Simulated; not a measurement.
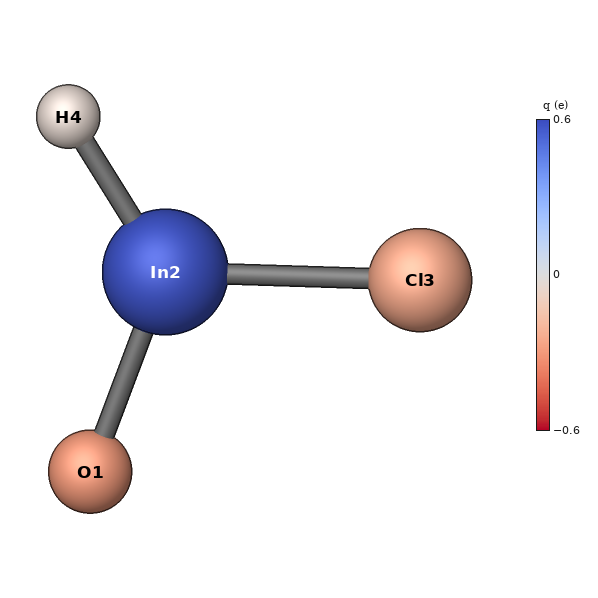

Atoms are coloured by their Mulliken charges. The species is neutral and a spin doublet. Computed geometry: PBE-D4/def2-SVP optimisation. No frequency run is at hand to confirm it as a minimum. Method: UKS PBE-D4/def2-SVP, core potentials on In.

Question: Which atom carries the highest charge (most positive or least negative)?

Answer: In2 (0.57 e).

Question: And the lowest?

Answer: O1 (−0.29 e).

List the Mulliken charges.

| atom | value (e) |
| --- | --- |
| O1 | −0.29 |
| In2 | 0.57 |
| Cl3 | −0.24 |
| H4 | −0.04 |

Mulliken values depend strongly on the basis set and can even reverse the polarity of a bond.

The run behind this (4 atoms in its input) took 9.5 s of wall time on 2 threads of AMD EPYC 7R13. The host was shared, and the program was a development build.
